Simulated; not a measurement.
## Molecular dynamics of CH₆AlN (part 1 of 4)

System: CH₆AlN.
Method: RKS PBE0/def2-SVP.

It belongs to a series of runs on one base structure; here: dynamics from the highest image of the converged band. Figures and captions count atoms from 1; the log counts them from 0 in places.

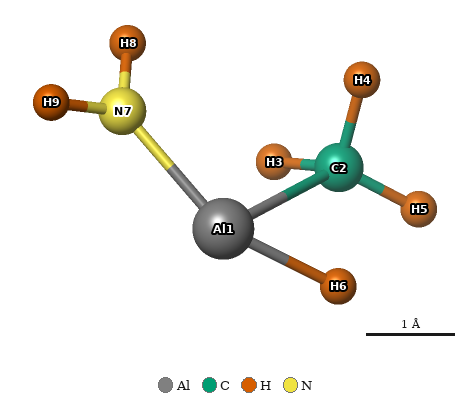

**Figure 1.** The starting structure (ball-and-stick view, seen at a tilt; atoms are numbered from 1 in the order of the input). Sticks mark near contacts.

## Summary

```json
{"quantity": "outcome", "value": "finished"}
{"quantity": "mean temperature over the second half", "value": "1861 K"}
{"quantity": "trajectory", "value": "200 steps, 100 fs"}
{"quantity": "ensemble", "value": "nve"}
{"quantity": "temperature in the input", "value": "300.0 K"}
{"quantity": "time step", "value": "0.5 fs"}
{"quantity": "potential energy (last step)", "value": "−9211.4776 eV"}
{"quantity": "mean-field energy (last step)", "value": "−9211.4776 eV"}
{"quantity": "largest force (length of the vector) (last step)", "value": "2.342 eV/Å"}
{"quantity": "hardware", "value": "1 thread of Arm Neoverse V1, 24 GiB of memory available, shared host"}
{"quantity": "wall time", "value": "7.5 min"}
{"quantity": "peak memory", "value": "0.13 GiB"}
```

## Notes

So short a trajectory is not equilibrated.

## Input
```yaml
crystal:
  periodic: [false, false, false]
  atoms:
    - { symbol: Al, position_ang: [0.453288, 0.564026, -0.625402] }
    - { symbol: C, position_ang: [0.961068, -0.013071, 1.458388] }
    - { symbol: H, position_ang: [0.118738, 0.462973, 1.992183] }
    - { symbol: H, position_ang: [0.826391, -1.107371, 1.384481] }
    - { symbol: H, position_ang: [1.888281, 0.190098, 2.013022] }
    - { symbol: H, position_ang: [1.772435, 0.838067, 0.197133] }
    - { symbol: "N", position_ang: [-1.166736, -0.155392, -0.64086] }
    - { symbol: H, position_ang: [-1.590982, -0.646998, 0.139949] }
    - { symbol: H, position_ang: [-1.797783, -0.132332, -1.432894] }
basis:
  gaussian: { orbitals: def2-SVP }
hamiltonian:
  xc: pbe0
md:
  timestep: 0.5
  n_steps: 200
  ensemble: nve
  temperature: 300.0
  initial_velocities: maxwell_boltzmann
  seed: 8296
```

Command:
```bash
dft run input.yaml --threads 1 --pin off --max-ram 2048MiB --backend cpu --events-out ev --progress --plain --runs-dir out
```

## What the program printed
```
Engine: dft, aarch64-unknown-linux-gnu
Functional definition: PBE0
  parameter a = 0.25
  parameter kappa = 0.804
  parameter beta = 0.06672455060314922
  exchange = (1 - a)*pbe_x(kappa = kappa, mu = beta*pi^2/3) + a*exact_x
  correlation = pbe_c(beta = beta)
820 factors; integrals over basis functions are off by at most 3.5e-4 eV
mean field evaluation 1: about -9196.7480 eV, gradient 7.0e1 eV
mean field evaluation 2: about -9169.9622 eV, gradient 1.1e2 eV
mean field evaluation 4: about -9209.0177 eV, gradient 5.1e0 eV
mean field evaluation 8: about -9209.0874 eV, gradient 3.6e-1 eV
mean field evaluation 16: about -9209.0878 eV, gradient 3.2e-5 eV
mean field -9209.08776405 eV, -338.4277331851 hartree, gradient 3.2e-5 eV, S^2 0.000000; 0 other end points of the search recorded, 0 dependent functions left out
the calculation of the forces begins
reference -9209.08779101 eV, -338.4277341756 hartree; 16, 16 occupied and 60, 60 virtual orbitals, 820 factors
md step     0: t =     0.00 fs  T =   300.0 K  F+E_penalty+E_count = -9209.08776405 eV  E_kin = 0.271446 eV  conserved = -9208.81631806 eV  (25 SCF iters)
these checks for a lower state are left out or cut short: starts, cluster_reference, orbital_swaps, neighbouring_geometries, increment
820 factors; integrals over basis functions are off by at most 3.6e-4 eV
mean field -9209.07705949 eV, -338.4273397998 hartree, gradient 2.1e-5 eV, S^2 0.000000; 0 other end points of the search recorded, 0 dependent functions left out
the calculation of the forces begins
reference -9209.07708644 eV, -338.4273407901 hartree; 16, 16 occupied and 60, 60 virtual orbitals, 820 factors
md step     1: t =     0.50 fs  T =   288.5 K  F+E_penalty+E_count = -9209.07705949 eV  E_kin = 0.261002 eV  conserved = -9208.81605730 eV  (25 SCF iters)
[... from here on the SCF iterations and repeated set-up lines of each step are left out, up to the last step ...]
md step     2: t =     1.00 fs  T =   257.9 K  F+E_penalty+E_count = -9209.04880243 eV  E_kin = 0.233378 eV  conserved = -9208.81542440 eV  (25 SCF iters)
md step     3: t =     1.50 fs  T =   219.0 K  F+E_penalty+E_count = -9209.01280929 eV  E_kin = 0.198147 eV  conserved = -9208.81466262 eV  (25 SCF iters)
md step     4: t =     2.00 fs  T =   184.4 K  F+E_penalty+E_count = -9208.98090841 eV  E_kin = 0.166831 eV  conserved = -9208.81407698 eV  (25 SCF iters)
md step     5: t =     2.50 fs  T =   163.9 K  F+E_penalty+E_count = -9208.96221951 eV  E_kin = 0.148333 eV  conserved = -9208.81388674 eV  (26 SCF iters)
md step     6: t =     3.00 fs  T =   161.0 K  F+E_penalty+E_count = -9208.95977713 eV  E_kin = 0.145670 eV  conserved = -9208.81410677 eV  (25 SCF iters)
md step     7: t =     3.50 fs  T =   172.1 K  F+E_penalty+E_count = -9208.97024373 eV  E_kin = 0.155680 eV  conserved = -9208.81456336 eV  (25 SCF iters)
md step     8: t =     4.00 fs  T =   189.5 K  F+E_penalty+E_count = -9208.98649334 eV  E_kin = 0.171464 eV  conserved = -9208.81502897 eV  (25 SCF iters)
md step     9: t =     4.50 fs  T =   205.3 K  F+E_penalty+E_count = -9209.00111121 eV  E_kin = 0.185760 eV  conserved = -9208.81535077 eV  (25 SCF iters)
md step    10: t =     5.00 fs  T =   213.7 K  F+E_penalty+E_count = -9209.00887693 eV  E_kin = 0.193395 eV  conserved = -9208.81548230 eV  (25 SCF iters)
md step    11: t =     5.50 fs  T =   212.4 K  F+E_penalty+E_count = -9209.00765443 eV  E_kin = 0.192218 eV  conserved = -9208.81543670 eV  (25 SCF iters)
md step    12: t =     6.00 fs  T =   202.3 K  F+E_penalty+E_count = -9208.99828806 eV  E_kin = 0.183054 eV  conserved = -9208.81523439 eV  (25 SCF iters)
md step    13: t =     6.50 fs  T =   187.2 K  F+E_penalty+E_count = -9208.98424350 eV  E_kin = 0.169345 eV  conserved = -9208.81489871 eV  (25 SCF iters)
md step    14: t =     7.00 fs  T =   173.1 K  F+E_penalty+E_count = -9208.97108092 eV  E_kin = 0.156583 eV  conserved = -9208.81449797 eV  (25 SCF iters)
md step    15: t =     7.50 fs  T =   166.9 K  F+E_penalty+E_count = -9208.96521533 eV  E_kin = 0.151035 eV  conserved = -9208.81417991 eV  (25 SCF iters)
md step    16: t =     8.00 fs  T =   174.0 K  F+E_penalty+E_count = -9208.97158851 eV  E_kin = 0.157467 eV  conserved = -9208.81412198 eV  (25 SCF iters)
md step    17: t =     8.50 fs  T =   195.2 K  F+E_penalty+E_count = -9208.99104357 eV  E_kin = 0.176642 eV  conserved = -9208.81440188 eV  (25 SCF iters)
md step    18: t =     9.00 fs  T =   225.9 K  F+E_penalty+E_count = -9209.01930867 eV  E_kin = 0.204420 eV  conserved = -9208.81488846 eV  (25 SCF iters)
md step    19: t =     9.50 fs  T =   258.4 K  F+E_penalty+E_count = -9209.04906409 eV  E_kin = 0.233775 eV  conserved = -9208.81528875 eV  (25 SCF iters)
md step    20: t =    10.00 fs  T =   286.2 K  F+E_penalty+E_count = -9209.07433485 eV  E_kin = 0.258995 eV  conserved = -9208.81534030 eV  (25 SCF iters)
md step    21: t =    10.50 fs  T =   308.8 K  F+E_penalty+E_count = -9209.09438970 eV  E_kin = 0.279394 eV  conserved = -9208.81499563 eV  (25 SCF iters)
md step    22: t =    11.00 fs  T =   331.6 K  F+E_penalty+E_count = -9209.11445053 eV  E_kin = 0.299999 eV  conserved = -9208.81445108 eV  (24 SCF iters)
md step    23: t =    11.50 fs  T =   363.4 K  F+E_penalty+E_count = -9209.14279270 eV  E_kin = 0.328794 eV  conserved = -9208.81399827 eV  (25 SCF iters)
md step    24: t =    12.00 fs  T =   411.8 K  F+E_penalty+E_count = -9209.18641963 eV  E_kin = 0.372603 eV  conserved = -9208.81381622 eV  (25 SCF iters)
md step    25: t =    12.50 fs  T =   480.2 K  F+E_penalty+E_count = -9209.24836294 eV  E_kin = 0.434492 eV  conserved = -9208.81387107 eV  (24 SCF iters)
md step    26: t =    13.00 fs  T =   568.2 K  F+E_penalty+E_count = -9209.32810401 eV  E_kin = 0.514112 eV  conserved = -9208.81399209 eV  (24 SCF iters)
md step    27: t =    13.50 fs  T =   674.2 K  F+E_penalty+E_count = -9209.42407207 eV  E_kin = 0.610043 eV  conserved = -9208.81402923 eV  (24 SCF iters)
md step    28: t =    14.00 fs  T =   797.9 K  F+E_penalty+E_count = -9209.53592904 eV  E_kin = 0.721975 eV  conserved = -9208.81395369 eV  (25 SCF iters)
md step    29: t =    14.50 fs  T =   940.8 K  F+E_penalty+E_count = -9209.66510159 eV  E_kin = 0.851250 eV  conserved = -9208.81385123 eV  (26 SCF iters)
md step    30: t =    15.00 fs  T =  1104.9 K  F+E_penalty+E_count = -9209.81357152 eV  E_kin = 0.999718 eV  conserved = -9208.81385339 eV  (24 SCF iters)
md step    31: t =    15.50 fs  T =  1290.7 K  F+E_penalty+E_count = -9209.98191935 eV  E_kin = 1.167855 eV  conserved = -9208.81406408 eV  (24 SCF iters)
md step    32: t =    16.00 fs  T =  1495.6 K  F+E_penalty+E_count = -9210.16773562 eV  E_kin = 1.353224 eV  conserved = -9208.81451156 eV  (24 SCF iters)
md step    33: t =    16.50 fs  T =  1713.1 K  F+E_penalty+E_count = -9210.36514550 eV  E_kin = 1.550010 eV  conserved = -9208.81513555 eV  (24 SCF iters)
md step    34: t =    17.00 fs  T =  1933.9 K  F+E_penalty+E_count = -9210.56567677 eV  E_kin = 1.749871 eV  conserved = -9208.81580568 eV  (24 SCF iters)
md step    35: t =    17.50 fs  T =  2148.3 K  F+E_penalty+E_count = -9210.76017973 eV  E_kin = 1.943805 eV  conserved = -9208.81637495 eV  (24 SCF iters)
md step    36: t =    18.00 fs  T =  2347.7 K  F+E_penalty+E_count = -9210.94101067 eV  E_kin = 2.124265 eV  conserved = -9208.81674528 eV  (24 SCF iters)
md step    37: t =    18.50 fs  T =  2527.1 K  F+E_penalty+E_count = -9211.10350170 eV  E_kin = 2.286592 eV  conserved = -9208.81690971 eV  (24 SCF iters)
md step    38: t =    19.00 fs  T =  2684.7 K  F+E_penalty+E_count = -9211.24608379 eV  E_kin = 2.429143 eV  conserved = -9208.81694036 eV  (24 SCF iters)
md step    39: t =    19.50 fs  T =  2820.8 K  F+E_penalty+E_count = -9211.36922099 eV  E_kin = 2.552289 eV  conserved = -9208.81693180 eV  (23 SCF iters)
md step    40: t =    20.00 fs  T =  2936.4 K  F+E_penalty+E_count = -9211.47391614 eV  E_kin = 2.656953 eV  conserved = -9208.81696311 eV  (24 SCF iters)
md step    41: t =    20.50 fs  T =  3031.9 K  F+E_penalty+E_count = -9211.56037339 eV  E_kin = 2.743282 eV  conserved = -9208.81709188 eV  (23 SCF iters)
md step    42: t =    21.00 fs  T =  3105.3 K  F+E_penalty+E_count = -9211.62704612 eV  E_kin = 2.809717 eV  conserved = -9208.81732927 eV  (23 SCF iters)
md step    43: t =    21.50 fs  T =  3153.0 K  F+E_penalty+E_count = -9211.67048911 eV  E_kin = 2.852887 eV  conserved = -9208.81760256 eV  (23 SCF iters)
md step    44: t =    22.00 fs  T =  3170.6 K  F+E_penalty+E_count = -9211.68654302 eV  E_kin = 2.868779 eV  conserved = -9208.81776423 eV  (23 SCF iters)
md step    45: t =    22.50 fs  T =  3155.3 K  F+E_penalty+E_count = -9211.67262822 eV  E_kin = 2.854949 eV  conserved = -9208.81767953 eV  (23 SCF iters)
md step    46: t =    23.00 fs  T =  3108.4 K  F+E_penalty+E_count = -9211.62985295 eV  E_kin = 2.812539 eV  conserved = -9208.81731390 eV  (24 SCF iters)
md step    47: t =    23.50 fs  T =  3035.8 K  F+E_penalty+E_count = -9211.56362775 eV  E_kin = 2.746880 eV  conserved = -9208.81674746 eV  (24 SCF iters)
md step    48: t =    24.00 fs  T =  2946.9 K  F+E_penalty+E_count = -9211.48250702 eV  E_kin = 2.666380 eV  conserved = -9208.81612739 eV  (24 SCF iters)
md step    49: t =    24.50 fs  T =  2851.8 K  F+E_penalty+E_count = -9211.39593247 eV  E_kin = 2.580326 eV  conserved = -9208.81560610 eV  (24 SCF iters)
md step    50: t =    25.00 fs  T =  2759.2 K  F+E_penalty+E_count = -9211.31183551 eV  E_kin = 2.496538 eV  conserved = -9208.81529784 eV  (25 SCF iters)
md step    51: t =    25.50 fs  T =  2674.1 K  F+E_penalty+E_count = -9211.23481166 eV  E_kin = 2.419553 eV  conserved = -9208.81525821 eV  (25 SCF iters)
md step    52: t =    26.00 fs  T =  2596.9 K  F+E_penalty+E_count = -9211.16523039 eV  E_kin = 2.349754 eV  conserved = -9208.81547640 eV  (24 SCF iters)
md step    53: t =    26.50 fs  T =  2523.8 K  F+E_penalty+E_count = -9211.09943788 eV  E_kin = 2.283567 eV  conserved = -9208.81587067 eV  (24 SCF iters)
md step    54: t =    27.00 fs  T =  2447.8 K  F+E_penalty+E_count = -9211.03112350 eV  E_kin = 2.214835 eV  conserved = -9208.81628833 eV  (24 SCF iters)
md step    55: t =    27.50 fs  T =  2362.1 K  F+E_penalty+E_count = -9210.95377860 eV  E_kin = 2.137247 eV  conserved = -9208.81653208 eV  (24 SCF iters)
md step    56: t =    28.00 fs  T =  2262.7 K  F+E_penalty+E_count = -9210.86378154 eV  E_kin = 2.047356 eV  conserved = -9208.81642575 eV  (24 SCF iters)
md step    57: t =    28.50 fs  T =  2151.9 K  F+E_penalty+E_count = -9210.76303304 eV  E_kin = 1.947115 eV  conserved = -9208.81591799 eV  (24 SCF iters)
md step    58: t =    29.00 fs  T =  2038.4 K  F+E_penalty+E_count = -9210.65958126 eV  E_kin = 1.844415 eV  conserved = -9208.81516603 eV  (24 SCF iters)
md step    59: t =    29.50 fs  T =  1934.7 K  F+E_penalty+E_count = -9210.56507187 eV  E_kin = 1.750564 eV  conserved = -9208.81450754 eV  (24 SCF iters)
md step    60: t =    30.00 fs  T =  1851.5 K  F+E_penalty+E_count = -9210.48957978 eV  E_kin = 1.675301 eV  conserved = -9208.81427902 eV  (24 SCF iters)
md step    61: t =    30.50 fs  T =  1792.6 K  F+E_penalty+E_count = -9210.43656537 eV  E_kin = 1.621974 eV  conserved = -9208.81459088 eV  (25 SCF iters)
md step    62: t =    31.00 fs  T =  1752.8 K  F+E_penalty+E_count = -9210.40123763 eV  E_kin = 1.585986 eV  conserved = -9208.81525123 eV  (24 SCF iters)
md step    63: t =    31.50 fs  T =  1721.3 K  F+E_penalty+E_count = -9210.37341649 eV  E_kin = 1.557507 eV  conserved = -9208.81590964 eV  (24 SCF iters)
md step    64: t =    32.00 fs  T =  1687.1 K  F+E_penalty+E_count = -9210.34281596 eV  E_kin = 1.526531 eV  conserved = -9208.81628539 eV  (24 SCF iters)
md step    65: t =    32.50 fs  T =  1643.6 K  F+E_penalty+E_count = -9210.30341070 eV  E_kin = 1.487118 eV  conserved = -9208.81629316 eV  (24 SCF iters)
md step    66: t =    33.00 fs  T =  1590.3 K  F+E_penalty+E_count = -9210.25492337 eV  E_kin = 1.438905 eV  conserved = -9208.81601835 eV  (24 SCF iters)
md step    67: t =    33.50 fs  T =  1531.8 K  F+E_penalty+E_count = -9210.20164757 eV  E_kin = 1.386024 eV  conserved = -9208.81562386 eV  (24 SCF iters)
md step    68: t =    34.00 fs  T =  1475.1 K  F+E_penalty+E_count = -9210.14997579 eV  E_kin = 1.334710 eV  conserved = -9208.81526533 eV  (24 SCF iters)
md step    69: t =    34.50 fs  T =  1426.7 K  F+E_penalty+E_count = -9210.10593219 eV  E_kin = 1.290883 eV  conserved = -9208.81504960 eV  (24 SCF iters)
md step    70: t =    35.00 fs  T =  1390.7 K  F+E_penalty+E_count = -9210.07340419 eV  E_kin = 1.258374 eV  conserved = -9208.81503013 eV  (24 SCF iters)
md step    71: t =    35.50 fs  T =  1368.3 K  F+E_penalty+E_count = -9210.05324413 eV  E_kin = 1.238035 eV  conserved = -9208.81520946 eV  (24 SCF iters)
md step    72: t =    36.00 fs  T =  1356.8 K  F+E_penalty+E_count = -9210.04319721 eV  E_kin = 1.227650 eV  conserved = -9208.81554769 eV  (24 SCF iters)
md step    73: t =    36.50 fs  T =  1351.2 K  F+E_penalty+E_count = -9210.03855154 eV  E_kin = 1.222582 eV  conserved = -9208.81596916 eV  (24 SCF iters)
md step    74: t =    37.00 fs  T =  1345.0 K  F+E_penalty+E_count = -9210.03337927 eV  E_kin = 1.217001 eV  conserved = -9208.81637822 eV  (24 SCF iters)
md step    75: t =    37.50 fs  T =  1332.2 K  F+E_penalty+E_count = -9210.02210854 eV  E_kin = 1.205428 eV  conserved = -9208.81668097 eV  (24 SCF iters)
md step    76: t =    38.00 fs  T =  1308.8 K  F+E_penalty+E_count = -9210.00106253 eV  E_kin = 1.184252 eV  conserved = -9208.81681076 eV  (24 SCF iters)
md step    77: t =    38.50 fs  T =  1274.1 K  F+E_penalty+E_count = -9209.96960182 eV  E_kin = 1.152873 eV  conserved = -9208.81672921 eV  (24 SCF iters)
md step    78: t =    39.00 fs  T =  1231.6 K  F+E_penalty+E_count = -9209.93078882 eV  E_kin = 1.114378 eV  conserved = -9208.81641087 eV  (24 SCF iters)
md step    79: t =    39.50 fs  T =  1189.1 K  F+E_penalty+E_count = -9209.89177342 eV  E_kin = 1.075950 eV  conserved = -9208.81582351 eV  (24 SCF iters)
md step    80: t =    40.00 fs  T =  1159.5 K  F+E_penalty+E_count = -9209.86410101 eV  E_kin = 1.049148 eV  conserved = -9208.81495282 eV  (24 SCF iters)
md step    81: t =    40.50 fs  T =  1160.1 K  F+E_penalty+E_count = -9209.86355193 eV  E_kin = 1.049668 eV  conserved = -9208.81388405 eV  (24 SCF iters)
md step    82: t =    41.00 fs  T =  1210.7 K  F+E_penalty+E_count = -9209.90835666 eV  E_kin = 1.095463 eV  conserved = -9208.81289394 eV  (25 SCF iters)
md step    83: t =    41.50 fs  T =  1328.7 K  F+E_penalty+E_count = -9210.01467700 eV  E_kin = 1.202245 eV  conserved = -9208.81243217 eV  (24 SCF iters)
md step    84: t =    42.00 fs  T =  1521.8 K  F+E_penalty+E_count = -9210.18986709 eV  E_kin = 1.376944 eV  conserved = -9208.81292338 eV  (24 SCF iters)
md step    85: t =    42.50 fs  T =  1781.6 K  F+E_penalty+E_count = -9210.42650795 eV  E_kin = 1.612045 eV  conserved = -9208.81446310 eV  (24 SCF iters)
md step    86: t =    43.00 fs  T =  2083.0 K  F+E_penalty+E_count = -9210.70139186 eV  E_kin = 1.884725 eV  conserved = -9208.81666666 eV  (24 SCF iters)
md step    87: t =    43.50 fs  T =  2389.9 K  F+E_penalty+E_count = -9210.98129254 eV  E_kin = 2.162435 eV  conserved = -9208.81885772 eV  (24 SCF iters)
md step    88: t =    44.00 fs  T =  2666.1 K  F+E_penalty+E_count = -9211.23274693 eV  E_kin = 2.412300 eV  conserved = -9208.82044723 eV  (24 SCF iters)
md step    89: t =    44.50 fs  T =  2883.9 K  F+E_penalty+E_count = -9211.43056642 eV  E_kin = 2.609374 eV  conserved = -9208.82119286 eV  (24 SCF iters)
md step    90: t =    45.00 fs  T =  3028.6 K  F+E_penalty+E_count = -9211.56150218 eV  E_kin = 2.740320 eV  conserved = -9208.82118218 eV  (24 SCF iters)
md step    91: t =    45.50 fs  T =  3097.3 K  F+E_penalty+E_count = -9211.62320263 eV  E_kin = 2.802538 eV  conserved = -9208.82066462 eV  (24 SCF iters)
md step    92: t =    46.00 fs  T =  3095.6 K  F+E_penalty+E_count = -9211.62086547 eV  E_kin = 2.800992 eV  conserved = -9208.81987326 eV  (24 SCF iters)
md step    93: t =    46.50 fs  T =  3033.8 K  F+E_penalty+E_count = -9211.56401590 eV  E_kin = 2.745063 eV  conserved = -9208.81895302 eV  (24 SCF iters)
md step    94: t =    47.00 fs  T =  2924.9 K  F+E_penalty+E_count = -9211.46448424 eV  E_kin = 2.646510 eV  conserved = -9208.81797397 eV  (24 SCF iters)
md step    95: t =    47.50 fs  T =  2783.3 K  F+E_penalty+E_count = -9211.33534892 eV  E_kin = 2.518341 eV  conserved = -9208.81700758 eV  (24 SCF iters)
md step    96: t =    48.00 fs  T =  2623.3 K  F+E_penalty+E_count = -9211.18979126 eV  E_kin = 2.373611 eV  conserved = -9208.81618019 eV  (24 SCF iters)
md step    97: t =    48.50 fs  T =  2457.4 K  F+E_penalty+E_count = -9211.03914598 eV  E_kin = 2.223504 eV  conserved = -9208.81564189 eV  (24 SCF iters)
md step    98: t =    49.00 fs  T =  2293.5 K  F+E_penalty+E_count = -9210.89065177 eV  E_kin = 2.075194 eV  conserved = -9208.81545818 eV  (24 SCF iters)
md step    99: t =    49.50 fs  T =  2134.1 K  F+E_penalty+E_count = -9210.74648656 eV  E_kin = 1.930968 eV  conserved = -9208.81551852 eV  (24 SCF iters)
md step   100: t =    50.00 fs  T =  1978.1 K  F+E_penalty+E_count = -9210.60538846 eV  E_kin = 1.789810 eV  conserved = -9208.81557872 eV  (24 SCF iters)
md step   101: t =    50.50 fs  T =  1824.4 K  F+E_penalty+E_count = -9210.46618966 eV  E_kin = 1.650751 eV  conserved = -9208.81543839 eV  (24 SCF iters)
md step   102: t =    51.00 fs  T =  1675.1 K  F+E_penalty+E_count = -9210.33073086 eV  E_kin = 1.515644 eV  conserved = -9208.81508650 eV  (24 SCF iters)
md step   103: t =    51.50 fs  T =  1535.5 K  F+E_penalty+E_count = -9210.20406558 eV  E_kin = 1.389387 eV  conserved = -9208.81467870 eV  (25 SCF iters)
```
